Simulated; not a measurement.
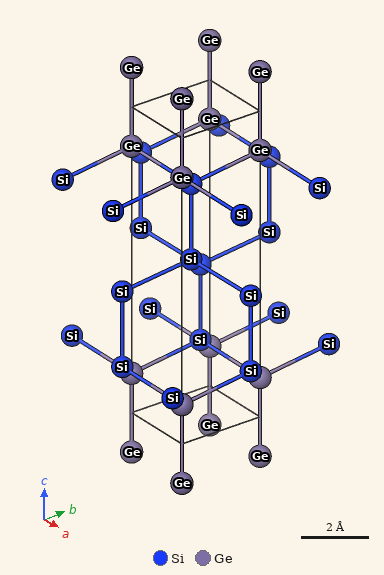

Drawn in the ball-and-stick manner and seen slightly off an axis. Thin lines show the conventional unit cell, with boundary atoms drawn in all their periodic places. Neighbours across the faces are drawn wherever a bond reaches them.

Si2Ge, space group P-3m1 (No. 164), a = 3.899 Å, b = 3.899 Å, c = 9.542 Å, α = 90.00°, β = 90.00°, γ = 120.00°. It goes back to a structure type filled with these elements by a generator (whether the compound takes this form wasn't checked). Earlier steps of the study, as a rule a relaxation of our own, may have changed the cell and positions, so they can lie some per cent off the listed ones. A calculation with the program used it as input.

This one geometry was computed with an electronic-structure code (DFT, plane waves, PAW) at five levels of theory: HSE06, PBE with spin-orbit coupling, PBE0, PBE and r2SCAN. It was relaxed beforehand with r2SCAN.

Which level gives the highest pressure at this volume, and what does that say about its equilibrium volume?

Highest: PBE with spin-orbit coupling (2.0 GPa) and PBE (2.0 GPa), which points to the largest equilibrium volume. Lowest, with the smallest volume: HSE06 (0.1 GPa), PBE0 (-0.1 GPa) and r2SCAN (0.0 GPa). Levels within 0.5 GPa of each other can't be told apart.

How does the band gap change with the level of theory?

PBE with spin-orbit coupling: a gap of 0.50 eV, indirect; PBE: a gap of 0.58 eV, indirect; r2SCAN: a gap of 0.75 eV, indirect; HSE06: a gap of 1.09 eV, indirect; PBE0: a gap of 1.72 eV, indirect.

Collect the results in a table.

| level | cutoff (eV) | k-mesh of the run's cell | gap (eV) | pressure (GPa) |
| --- | --- | --- | --- | --- |
| HSE06 | 420 | 6×6×2 | 1.09 | 0.1 |
| PBE with spin-orbit coupling | 420 | 12×12×4 | 0.50 | 2.0 |
| PBE0 | 420 | 6×6×2 | 1.72 | -0.1 |
| PBE | 420 | 12×12×4 | 0.58 | 2.0 |
| r2SCAN | 500 | 12×12×4 | 0.75 | 0.0 |

Gaps are taken on the k-mesh, the band path or extra points of each run.

Cost: 5 timed runs behind this (inputs of 6 atoms) took 5.5 to 77 s of wall time each (median 27 s), on 4 threads of Arm Neoverse V2. For example: PBE band structure, 5.5 s; r2SCAN single point, 8.7 s; HSE06 single point, 75 s; PBE0 single point, 77 s. Launch command: `dft run input.yaml --threads 4 --pin off --max-ram 6451MiB --backend cpu --events-out ev --progress --plain --runs-dir out`. The times give a sense of scale, and aren't a controlled comparison. The hosts were shared with other jobs. The program was a development build.
